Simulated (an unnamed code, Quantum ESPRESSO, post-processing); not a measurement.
# BaO(001): dielectric constant from slabs in a field, part 5 of 7

Wanted: electronic and ionic screening from finite-field slabs, the first being BaO(001), 5 layers.

Quantum ESPRESSO 7.5; plane-wave DFT, LDA, GBRV ultrasoft pseudopotentials; geometry by the unnamed code with PAW datasets.

So far. Step 7 (Clamped-ion dielectric constant from the field inside …): ε = 0.0999 / 0.0240 = 4.16. Step 8 (Relaxation with pw.x, 5 layers: ions relaxed in a field …): The relaxation lowers the energy by 8 meV an atom.

**10. Relaxing the ions, 5 layers: ions relaxed in a field of 0.1 V/Å**

Then it is relaxed in the field: cations and anions move against each other.

Contents of n5.r1.in:

```
&control
  prefix = 'n5.r1'
  outdir = './out'
  pseudo_dir = './pseudo'
  nstep = 30
  forc_conv_thr = 5e-05
  calculation = 'relax'
  tefield = .true.
  dipfield = .true.
  etot_conv_thr = 1e-07
/
&system
  ibrav = 0
  nat = 10
  ntyp = 2
  ecutwfc = 40
  ecutrho = 200
  occupations = 'fixed'
  edir = 3
  emaxpos = 0.97
  eopreg = 0.04
  eamp = 0.00194469
/
&electrons
  conv_thr = 1e-10
  mixing_beta = 0.5
  electron_maxstep = 120
/
&ions
/
ATOMIC_SPECIES
  Ba  137.3270  ba_lda_v1.uspp.F.UPF
  O   15.9990  o_lda_v1.2.uspp.F.UPF
CELL_PARAMETERS angstrom
  3.96686904250000 0.00000000000000 0.00000000000000
  0.00000000000000 3.96686904250000 0.00000000000000
  0.00000000000000 0.00000000000000 27.22000000000000
ATOMIC_POSITIONS crystal
  Ba  0.000000000000 0.000000000000 0.297719411348
  O   0.500000000000 0.500000000000 0.302552480483
  Ba  0.500000000000 0.500000000000 0.397474501464
  O   -0.000000000000 0.000000000000 0.394790887951
  Ba  -0.000000000000 0.000000000000 0.499999989363
  O   0.500000000000 0.500000000000 0.499999997528
  Ba  0.500000000000 0.500000000000 0.602525499756
  O   0.000000000000 0.000000000000 0.605209121221
  Ba  0.000000000000 0.000000000000 0.702280582741
  O   0.500000000000 0.500000000000 0.697447528143
K_POINTS automatic
  6 6 1 0 0 0
```

The run is started by

```sh
OMP_NUM_THREADS=1 mpirun -n 8 pw.x -nk 2 -in n5.r1.in > n5.r1.out
```

Numbers of over 12 decimals in the logs are rounded to 6 here.

The log of the run:

```text
[banner, memory and clock lines left out]
Program PWSCF v.7.5 starts
[citation notice left out]

[...]
bravais-lattice index     =            0
     lattice parameter (alat)  =       7.4963  a.u.
     unit-cell volume          =    2890.5498 (a.u.)^3
     number of atoms/cell      =           10
     number of atomic types    =            2
     number of electrons       =        80.00
     number of Kohn-Sham states=           40
     kinetic-energy cutoff     =      40.0000  Ry
     charge density cutoff     =     200.0000  Ry
     scf convergence threshold =      1.0E-10
     mixing beta               =       0.5000
     number of iterations used =            8  plain     mixing
     energy convergence thresh.=      1.0E-07
     force convergence thresh. =      5.0E-05
     Exchange-correlation= SLA  PZ   NOGX NOGC
                           (   1   1   0   0   0   0   0)
     nstep                     =           30

[...]
PseudoPot. # 1 for Ba read from file:
     ./pseudo/ba_lda_v1.uspp.F.UPF
     Pseudo is Ultrasoft + core correction, Zval = 10.0
     Generated by new atomic code, or converted to UPF format
     Using radial grid of  907 points,  7 beta functions with:
                l(1) =   0
                l(2) =   0
                l(3) =   1
                l(4) =   1
                l(5) =   2
                l(6) =   2
                l(7) =   3
     Q(r) pseudized with  6 coefficients,  rinner =    1.700   1.700   1.700
                                                       1.700   1.700   1.700
                                                       1.700

     PseudoPot. # 2 for O  read from file:
     ./pseudo/o_lda_v1.2.uspp.F.UPF
     Pseudo is Ultrasoft + core correction, Zval =  6.0
     Generated by new atomic code, or converted to UPF format
     Using radial grid of  737 points,  5 beta functions with:
                l(1) =   0
                l(2) =   0
                l(3) =   1
                l(4) =   1
                l(5) =   2
     Q(r) pseudized with  8 coefficients,  rinner =    0.900   0.900   0.900
                                                       0.900   0.900

     atomic species   valence    mass     pseudopotential
     Ba               10.00   137.32700     Ba( 1.00)
     O                 6.00    15.99900     O ( 1.00)

     No symmetry found

[...]
number of k points=    20
[...]
Dense  grid:   138011 G-vectors     FFT dimensions: (  36,  36, 240)

     Smooth grid:    98683 G-vectors     FFT dimensions: (  32,  32, 216)

     Check: negative core charge=   -0.000001

     Initial potential from superposition of free atoms

     starting charge      79.9364, renormalised to      80.0000

     negative rho (up, down):  4.879E-01 0.000E+00

     Adding external electric field

     Computed dipole along edir(3) :
        Dipole               -0.0000 Ry au,         -0.0000 Debye
        Dipole field         -0.0000 Ry au,

        E field amplitude [Ha a.u.]:  1.9447E-03
        Potential amp.        0.1921 Ry
        Total length         49.3808 bohr

     Starting wfcs are   85 randomized atomic wfcs

     Self-consistent Calculation

     iteration #  1     ecut=    40.00 Ry     beta= 0.50
     Davidson diagonalization with overlap
     ethr =  1.00E-02,  avg # of iterations =  1.0

     negative rho (up, down):  4.732E-01 0.000E+00

     Adding external electric field

     Computed dipole along edir(3) :
        Dipole                0.1890 Ry au,          0.4805 Debye
        Dipole field          0.0008 Ry au,

        E field amplitude [Ha a.u.]:  1.9447E-03
        Potential amp.        0.1109 Ry
        Total length         49.3808 bohr

     total energy              =    -512.60640150 Ry
     estimated scf accuracy    <       4.11860543 Ry

     iteration #  2     ecut=    40.00 Ry     beta= 0.50
[...]
negative rho (up, down):  4.632E-01 0.000E+00

[...]
Dipole                0.2802 Ry au,          0.7123 Debye
[...]
E field amplitude [Ha a.u.]:  1.9447E-03
[...]
total energy              =    -513.36087311 Ry
     estimated scf accuracy    <       5.35407977 Ry

     iteration #  3     ecut=    40.00 Ry     beta= 0.50
[...]
negative rho (up, down):  4.587E-01 0.000E+00

[...]
Dipole                0.1965 Ry au,          0.4993 Debye
[...]
E field amplitude [Ha a.u.]:  1.9447E-03
[...]
total energy              =    -514.22954903 Ry
     estimated scf accuracy    <       0.13495860 Ry

     iteration #  4     ecut=    40.00 Ry     beta= 0.50
[...]
negative rho (up, down):  4.464E-01 0.000E+00

[...]
Dipole                0.1238 Ry au,          0.3146 Debye
[...]
E field amplitude [Ha a.u.]:  1.9447E-03
[...]
total energy              =    -514.24709082 Ry
     estimated scf accuracy    <       0.11639306 Ry

     iteration #  5     ecut=    40.00 Ry     beta= 0.50
[...]
negative rho (up, down):  4.469E-01 0.000E+00

[...]
Dipole                0.2058 Ry au,          0.5231 Debye
[...]
E field amplitude [Ha a.u.]:  1.9447E-03
[...]
total energy              =    -514.27179491 Ry
     estimated scf accuracy    <       0.03501306 Ry

     iteration #  6     ecut=    40.00 Ry     beta= 0.50
[...]
negative rho (up, down):  4.478E-01 0.000E+00

[...]
Dipole                0.1966 Ry au,          0.4998 Debye
[...]
E field amplitude [Ha a.u.]:  1.9447E-03
[...]
total energy              =    -514.27295206 Ry
     estimated scf accuracy    <       0.00640781 Ry

[...]
iteration # 16     ecut=    40.00 Ry     beta= 0.50
[...]
negative rho (up, down):  4.479E-01 0.000E+00

[...]
End of self-consistent calculation

          k = 0.0000 0.0000 0.0000 ( 12407 PWs)   bands (ev):

   -23.7032 -23.5487 -23.4797 -23.0816 -22.9484 -12.6425 -12.5642 -12.4641
   -12.3483 -12.1443  -9.2639  -8.8937  -8.6064  -8.6064  -8.5445  -8.5086
    -8.5086  -8.3623  -8.3623  -8.0010  -8.0010  -7.8925  -7.8521  -7.8521
    -7.7702   1.1245   1.1944   1.6127   1.8569   1.8569   1.8800   1.9287
     1.9287   2.0392   2.0392   2.0741   2.0741   2.2749   2.2749   2.3183

          k = 0.0000 0.1667 0.0000 ( 12399 PWs)   bands (ev):

   -23.6817 -23.5247 -23.4588 -23.0670 -22.9344 -12.7391 -12.6677 -12.5669
   -12.4573 -12.2525  -9.1985  -8.8583  -8.5612  -8.5538  -8.5204  -8.4687
    -8.4610  -8.3240  -8.3181  -7.9996  -7.9772  -7.9246  -7.8591  -7.8339
    -7.7869   1.0404   1.1155   1.4571   1.5173   1.5363   1.5810   1.6433
     1.6511   1.6849   1.7687   1.8115   1.8173   1.9233   2.0134   2.2836

[...]
highest occupied level (ev):     2.3575

!    total energy              =    -514.27469309 Ry
     estimated scf accuracy    <          6.3E-12 Ry

     The total energy is the sum of the following terms:
     one-electron contribution =   -3156.47555702 Ry
     hartree contribution      =    1607.36693052 Ry
     xc contribution           =    -174.85193507 Ry
     ewald contribution        =    1209.68645358 Ry
     electric field correction =      -0.00058510 Ry

     convergence has been achieved in  19 iterations

     negative rho (up, down):  4.479E-01 0.000E+00

     Forces acting on atoms (cartesian axes, Ry/au):

     atom    1 type  1   force =     0.00000000   -0.00000000    0.01415102
     atom    2 type  2   force =    -0.00000000    0.00000000    0.00376730
     atom    3 type  1   force =     0.00000000    0.00000000    0.00202031
     atom    4 type  2   force =    -0.00000000   -0.00000000   -0.00306514
     atom    5 type  1   force =     0.00000000    0.00000000    0.00246771
     atom    6 type  2   force =    -0.00000000   -0.00000000   -0.00248715
     atom    7 type  1   force =     0.00000000    0.00000000    0.00258183
     atom    8 type  2   force =    -0.00000000   -0.00000000   -0.00157103
     atom    9 type  1   force =    -0.00000000   -0.00000000   -0.00991003
     atom   10 type  2   force =     0.00000000    0.00000000   -0.00795483

     Total force =     0.020269     Total SCF correction =     0.000007

     BFGS Geometry Optimization
     Energy error            =      4.1E-04 Ry
     Gradient error          =      1.4E-02 Ry/Bohr

     number of scf cycles    =   1
     number of bfgs steps    =   0

     energy             new  =    -514.2746930922 Ry

     new trust radius        =       0.0141510184 bohr
     new conv_thr            =            1.0E-10 Ry

ATOMIC_POSITIONS (crystal)
Ba               0.0000000001       -0.0000000001        0.2979945178
O                0.4999999998        0.5000000001        0.3026257196
Ba               0.5000000002        0.5000000001        0.3975137778
O               -0.0000000002       -0.0000000002        0.3947312994
Ba               0.0000000003        0.0000000003        0.5000479636
O                0.4999999996        0.4999999997        0.4999516455
Ba               0.5000000003        0.5000000006        0.6025756926
O               -0.0000000003       -0.0000000006        0.6051785793
Ba              -0.0000000001       -0.0000000000        0.7020879243
O                0.5000000002        0.5000000000        0.6972928803

[...]
NEW-OLD atomic charge density approx. for the potential

     Check: negative core charge=   -0.000001

     negative rho (up, down):  4.480E-01 0.000E+00

     Adding external electric field

     Computed dipole along edir(3) :
        Dipole                0.1915 Ry au,          0.4868 Debye
        Dipole field          0.0008 Ry au,

        E field amplitude [Ha a.u.]:  1.9447E-03
        Potential amp.        0.1098 Ry
        Total length         49.3808 bohr

[...]
!    total energy              =    -514.27508050 Ry
[...]
Total force =     0.018142     Total SCF correction =     0.000022
[...]
number of bfgs steps    =   1
[...]
energy             new  =    -514.2750805048 Ry
[...]
WARNING: bfgs curvature condition failed, Theta= 0.901
     new trust radius        =       0.0155661202 bohr
[...]
!    total energy              =    -514.27547405 Ry
[...]
Total force =     0.016213     Total SCF correction =     0.000027
[...]
number of bfgs steps    =   2
[...]
energy             new  =    -514.2754740480 Ry
[...]
new trust radius        =       0.0233491804 bohr
[...]
!    total energy              =    -514.27599896 Ry
[...]
Total force =     0.014067     Total SCF correction =     0.000025
[...]
number of bfgs steps    =   3
[...]
energy             new  =    -514.2759989593 Ry
[...]
new trust radius        =       0.0350237706 bohr
[...]
!    total energy              =    -514.28052450 Ry
[...]
Total force =     0.004869     Total SCF correction =     0.000016
[...]
number of bfgs steps    =  14
[...]
energy             new  =    -514.2805244970 Ry
[...]
new trust radius        =       0.0092933728 bohr
[...]
Self-consistent Calculation

     iteration #  1     ecut=    40.00 Ry     beta= 0.50
     Davidson diagonalization with overlap
     ethr =  1.00E-06,  avg # of iterations =  3.0

     Threshold (ethr) on eigenvalues was too large:
     Diagonalizing with lowered threshold

     Davidson diagonalization with overlap
     ethr =  1.87E-08,  avg # of iterations =  3.7

     negative rho (up, down):  4.436E-01 0.000E+00

     Adding external electric field

     Computed dipole along edir(3) :
        Dipole                0.2362 Ry au,          0.6004 Debye
        Dipole field          0.0010 Ry au,

        E field amplitude [Ha a.u.]:  1.9447E-03
        Potential amp.        0.0906 Ry
        Total length         49.3808 bohr

     total energy              =    -514.28055092 Ry
     estimated scf accuracy    <       0.00002086 Ry

[...]
iteration #  9     ecut=    40.00 Ry     beta= 0.50
[...]
negative rho (up, down):  4.436E-01 0.000E+00

[...]
Dipole                0.2358 Ry au,          0.5993 Debye
[...]
E field amplitude [Ha a.u.]:  1.9447E-03
[...]
End of self-consistent calculation

          k = 0.0000 0.0000 0.0000 ( 12407 PWs)   bands (ev):

   -23.6004 -23.5636 -23.5310 -23.0002 -22.9723 -12.8215 -12.8096 -12.6688
   -12.3777 -12.2881  -9.3030  -8.8468  -8.6137  -8.6137  -8.4927  -8.4927
    -8.4472  -8.4289  -8.4289  -7.9529  -7.9529  -7.8622  -7.8622  -7.7562
    -7.6928   0.9896   1.0734   1.5561   1.6901   1.6901   1.7782   1.7782
     1.8803   1.8803   1.9028   2.0892   2.0892   2.1346   2.1346   2.3960

          k = 0.0000 0.1667 0.0000 ( 12399 PWs)   bands (ev):

   -23.5756 -23.5376 -23.5107 -22.9839 -22.9632 -12.9160 -12.9030 -12.7731
   -12.4812 -12.3959  -9.2318  -8.8137  -8.5634  -8.5485  -8.4564  -8.4428
    -8.4212  -8.3965  -8.3882  -7.9526  -7.9275  -7.8849  -7.8542  -7.8164
    -7.6948   0.9152   1.0021   1.2970   1.3754   1.4133   1.4694   1.4985
     1.5012   1.6064   1.6825   1.7380   1.8282   1.8726   1.9004   2.3602

[...]
-23.4877 -23.4401 -23.4277 -22.
```

Numbers from this step:

| Quantity | Value |
| --- | --- |
| free energy | -6997.1437 eV |
| dipole along the normal | 0.1186 e·Å |
| valence top, on the run's zero | 2.397 eV |

Against the field-free geometry the cations move by +0.0032 Å and the anions by -0.0032 Å along the field, on average.

**11. Electrostatic potential, 5 layers**

Contents of n5.r1.pot.in:

```
&inputpp
  prefix = 'n5.r1'
  outdir = './out'
  filplot = 'n5.r1.pot.dat'
  plot_num = 11
/
```

The run is started by

```sh
OMP_NUM_THREADS=1 mpirun -n 8 pp.x -in n5.r1.pot.in > n5.r1.pot.out
```

Read from the output:

| Item | Value |
| --- | --- |
| slope of the potential above | 0.1002 eV/Å |
| upper vacuum line continued to the top atoms, over the valence top | 3.353 eV |
| slope of the potential below | 0.09976 eV/Å |
| lower vacuum line continued to the bottom atoms, over the valence top | 3.650 eV |

The slope in the vacuum is 0.100 eV/Å for an applied 0.10 V/Å, as it should be.

**12. Relaxed-ion response of the slab in a field, 5 layers**

This step gave:

| Item | Value |
| --- | --- |
| change of slope in the vacuum | 0.09994 eV/Å |
| polarisability a cell | 17.10 Å³ |
| sheet polarisability 4πα/A | 13.65 Å |
| change of slope inside | -0.001272 eV/Å |
| dielectric constant | -78.60 |

Running mean over one layer period, set to zero at the slab's centre. Table of change of the potential energy, second field less first by z:

```tsv
z (Å)	change of the potential energy, second field less first (eV)
0	-0.131
2	-0.479
4	-0.279
6	-0.0915
8	-0.0143
10	-0.0179
12	-5.8e-4
14	-0.00125
16	0.00769
18	0.0211
20	0.0233
22	0.161
24	0.357
26	0.334
```

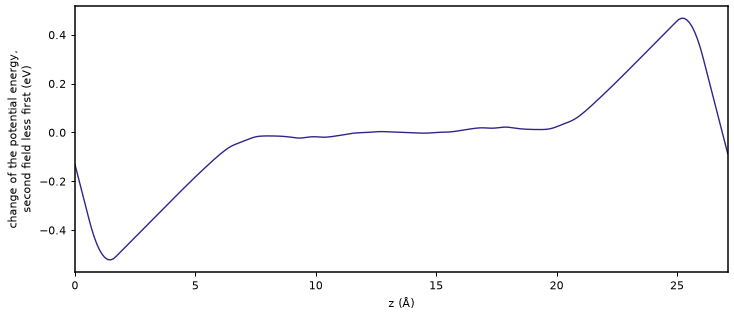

Change of the potential energy, second field less first, plotted against z.

With free ions the inner slope is small and wavy, so this ratio hangs on the window of the fit and is not taken as the result.

ε = 0.0999 / -0.0013 = -78.60.

**13. Geometry from the unnamed code, 9 layers**

Level of this step: plane-wave DFT, PBE, unnamed-code PAW (unnamed code).

System of this step: BaO(001), 9 layers. The cell holds 18 atoms: 9 Ba and 9 O. Cell: a = 3.967 Å, b = 3.967 Å, c = 38.440 Å, α = 90.0°, β = 90.0°, γ = 90.0°. It derives from BaO. Vacuum lies along c.

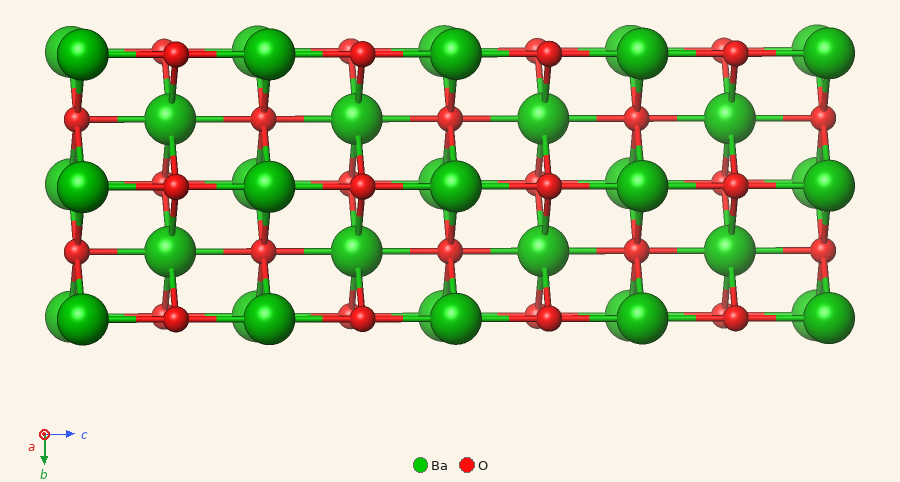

The cell of this step (barium green, oxygen red). 1×2×1 cells are drawn. Some periodic images of atoms are drawn too.

Contents of input.yaml:

```yaml
crystal:
  lattice:
    - [3.9668690425, 0.0, 0.0]
    - [0.0, 3.9668690425, 0.0]
    - [0.0, 0.0, 38.44]
  atoms:
    - { symbol: Ba, position: [0.0, 0.0, 0.2081165453] }
    - { symbol: O, position: [0.5, 0.5, 0.2081165453] }
    - { symbol: Ba, position: [0.5, 0.5, 0.2810874089] }
    - { symbol: O, position: [0.0, 0.0, 0.2810874089] }
    - { symbol: Ba, position: [0.0, 0.0, 0.3540582726] }
    - { symbol: O, position: [0.5, 0.5, 0.3540582726] }
    - { symbol: Ba, position: [0.5, 0.5, 0.4270291363] }
    - { symbol: O, position: [0.0, 0.0, 0.4270291363] }
    - { symbol: Ba, position: [0.0, 0.0, 0.5] }
    - { symbol: O, position: [0.5, 0.5, 0.5] }
    - { symbol: Ba, position: [0.5, 0.5, 0.5729708637] }
    - { symbol: O, position: [0.0, 0.0, 0.5729708637] }
    - { symbol: Ba, position: [0.0, 0.0, 0.6459417274] }
    - { symbol: O, position: [0.5, 0.5, 0.6459417274] }
    - { symbol: Ba, position: [0.5, 0.5, 0.7189125911] }
    - { symbol: O, position: [0.0, 0.0, 0.7189125911] }
    - { symbol: Ba, position: [0.0, 0.0, 0.7918834547] }
    - { symbol: O, position: [0.5, 0.5, 0.7918834547] }
kpoints:
  mp_grid: { grid: [6, 6, 1] }
hamiltonian:
  xc: pbe
scf:
  occupations: { method: fixed }
  convergence: { dr2_threshold: 1.0e-09 }
efield:
  axis: 3
  dipole_correction: true
  ramp_position: 0.97
  ramp_width: 0.04
relax:
  f_tol: 0.003
output:
  write_potential: true
  write_density: true
  volumetric_format: npy
```

The run is started by

```sh
dft run input.yaml --threads 8 --pin off --max-ram 16384MiB --backend cpu --events-out ev --progress --plain --runs-dir out
```

The log of the run:

```text
[...]
Crystal: 18 atoms, lattice volume = 604.894 Å³
Basis set: ecut = 420 eV, 11905 PW (Γ), exchange–correlation on 54×54×540 points (8 copies of the dense FFT grid, shifted against one another)
Bands: 90, of which v1, the nominal top of the filled ones, is band 72 counted from 1 (71 counted from 0)
Symmetry: 8 space group operations
k-points: 10 of 36
[...]
- { symbol: Ba, position: [0.500000, 0.500000, 0.572199] }
    - { symbol: O, position: [0, 0.0, 0.572684] }
    - { symbol: Ba, position: [0, 0.0, 0.644099] }
    - { symbol: O, position: [0.500000, 0.500000, 0.642978] }
    - { symbol: Ba, position: [0.500000, 0.500000, 0.717000] }
    - { symbol: O, position: [0, 0.0, 0.719470] }
    - { symbol: Ba, position: [0, 0.0, 0.787617] }
    - { symbol: O, position: [0.500000, 0.500000, 0.783881] }
[key lines of the parts left out:]
SCF converged after 7 iterations
Free energy (F): -58675.278456 eV
Fermi energy:    4.212383 eV
Dipole field:    D = 0.000000 V/Å  (p = 0.000002 e·Å, saw-weighted, corrected)
Work function:   Φ+ = 3.1706 eV   Φ− = 3.1706 eV
```

Run time: 48 s. Hardware: 8 threads; peak memory 2.2 GiB; 6.1 min of CPU time.

The steps of the relaxation:

```tsv
step	energy less that of the first step (eV)	largest force component (eV/Å)
1	0.0000	0.6108
2	-0.0497	0.7828
3	-0.1699	0.0829
4	-0.1767	0.0457
5	-0.1777	0.0065
6	-0.1777	0.0006
```

Forces are held to the 8 operations that the run works with; a distortion that breaks them can't arise in this run.

The atoms that moved most (Å):

```tsv
atom	dx	dy	dz	length
O2	0.000	0.000	0.308	0.308
O18	0.000	0.000	-0.308	0.308
Ba17	0.000	0.000	-0.164	0.164
Ba1	0.000	0.000	0.164	0.164
O6	0.000	0.000	0.114	0.114
O14	0.000	0.000	-0.114	0.114
Ba15	0.000	0.000	-0.074	0.074
Ba3	0.000	0.000	0.074	0.074
```

The relaxation lowers the energy by 10 meV an atom.

Read from the output:

| Property | Result |
| --- | --- |
| free energy | -58675.2785 eV |
| gap by band count | 2.133 eV |
| dipole along the normal | 1.59e-6 e·Å |
| valence top, on the run's zero | 4.212 eV |
| vacuum level at the upper face over the valence top of the mesh | 3.171 eV |
| vacuum level at the lower face over the valence top of the mesh | 3.171 eV |

[end of part 5 of 7]

[Logs are printed without paths, hosts, clocks, repeated set-up lines and the standing remarks that a program may print on its own settings, such as how far it seeks lower states.]

[Hosts, paths, dates, database ids (printed as entryN), source tags and the programs' standing remarks are cut or masked in the printed files.]

[Maps of the electrostatic potential energy from the unnamed code leave out the sawtooth potential of an applied field or a dipole correction, so their vacuum need not be flat; planar profiles and work functions include it.]
